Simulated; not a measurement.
# Emission and its phonon sideband, S = 54.2

A model of a colour centre with displaced harmonic modes; the modes are chosen for illustration and stand for no material. The left panel shows three vibrations and how strongly an electronic transition excites each, the right one the spectrum that follows at 150 K. The transition without any vibration lies at 5.160 eV (dashed).

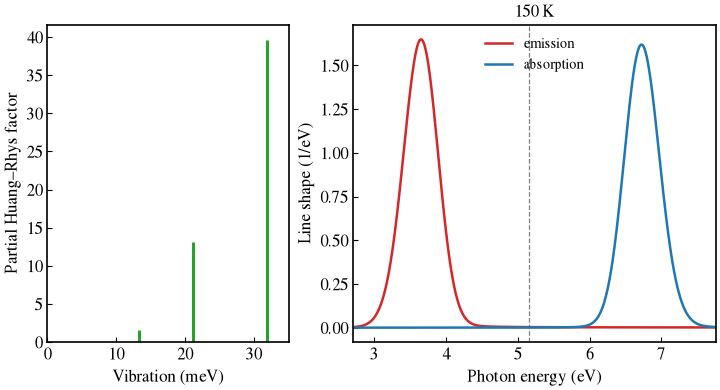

The Huang–Rhys factors add up to 54.24, the mean number of quanta that the transition leaves behind at low temperature. The mode at 32.0 meV carries the largest part of the relaxation energy, which is 1.57 eV in all. At absolute zero the zero-phonon line has a share exp(−54.24) = 2.8 × 10⁻²⁴ of the line shape, before the factor of the photon energy that emission and absorption add, so the spectrum is all sideband. Emission peaks at 3.658 eV and absorption at 6.722 eV, on either side of the zero-phonon line.

Unless a measurement is named, the values are calculated.

The run (sum-sidebands (post-processing)) took 1.3 s on 1 thread of Arm Neoverse V2, shared host.
